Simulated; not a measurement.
# Amorphous Ga₂O₃: distribution of bond angles

Amorphous Ga₂O₃ at 5.05 g/cm³. 80 atoms were held at 2800 K for 0.7 ps with the machine-learned potential MACE-MP-0b2 and cooled to 300 K within 2.7 ps, which gives the atoms little time to settle. After that the atoms were relaxed with PBE in the fixed cell. The density is an input, not a result.

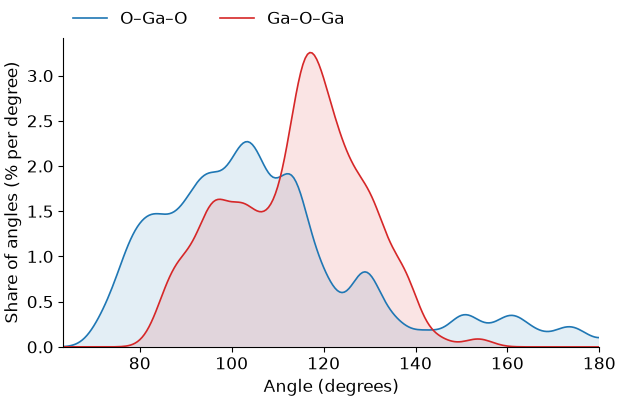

The O–Ga–O angles average 107.0° with a standard deviation of 22.6°; 16 of the 32 Ga atoms have five neighbours, 15 four and 1 six, counted to 2.6 Å. The Ga–O–Ga angles average 114.1° with a standard deviation of 14.3°. The curves are smoothed by 3°.

Values given without a source come from calculations.

Measured cost: 62 s on 4 threads of Arm Neoverse V1, shared host (relaxation of atoms, PBE, Ga2O3, 80 atoms, k-mesh 1×1×1, cutoff 420 eV).
